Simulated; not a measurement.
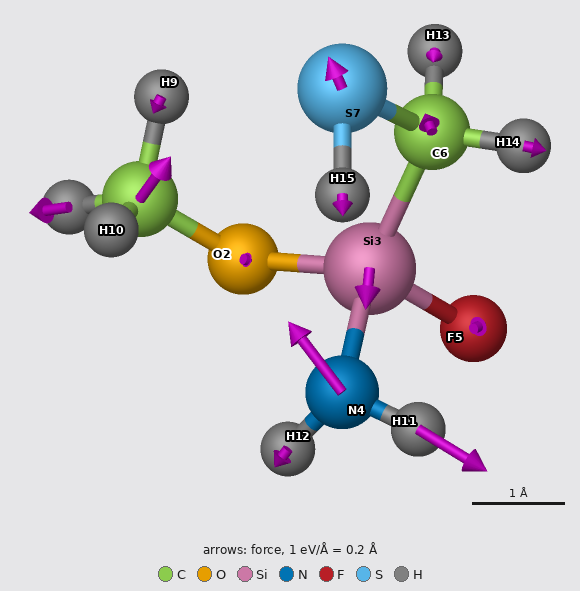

Starting geometry of C$_{2}$H$_{8}$FNOSSi with the computed forces as purple arrows. A ball-and-stick model, seen at a tilt.

The run was meant to prepare an end point of a later path (inversion) calculation, from a guessed geometry; whether the relaxed structure still is that end point isn't judged here.

Theory: RKS BLYP-D4/def2-SVP. Settings: no spin polarisation; force threshold 0.015 eV/Å; at most 40 steps.

What follows when this structure is relaxed?

Answer. It isn't relaxed: the largest force vector, on the N atom, is 4.92 eV/Å. The final displacements have little in common with the starting forces (cosine between the two patterns 0.08). The atom that moves furthest after the best rigid fit is an H atom (0.56 Å). Largest moves by element: H 0.56 Å, F 0.39 Å, O 0.28 Å, C 0.20 Å, S 0.20 Å, N 0.12 Å. Among the contacts that change: H–N 0.944 → 1.024 Å, C–H 1.034 → 1.109 Å, N–Si 1.786 → 1.732 Å, C–S 1.813 → 1.863 Å. Among the angles between lasting bonds that change: Si–N–H 104.9° → 119.1°, N–Si–F 100.3° → 114.0°, Si–N–H 107.0° → 119.6°. Among other motions, groups turn about O–Si by about 20°, N–Si by about 20°. Over 13 accepted moves (14 points after the start) the energy falls by 0.828 eV. Largest force component: 4.6 eV/Å at the start, 0.0084 eV/Å at the end. The line search rejected the trial step at point 5 of the run, counted from 0. The run took 63 s on 2 threads of Intel(R) Xeon(R) Platinum 8259CL CPU @ 2.50GHz (Skylake/Cascade Lake), with other jobs on the host, peak memory 0.25 GiB.
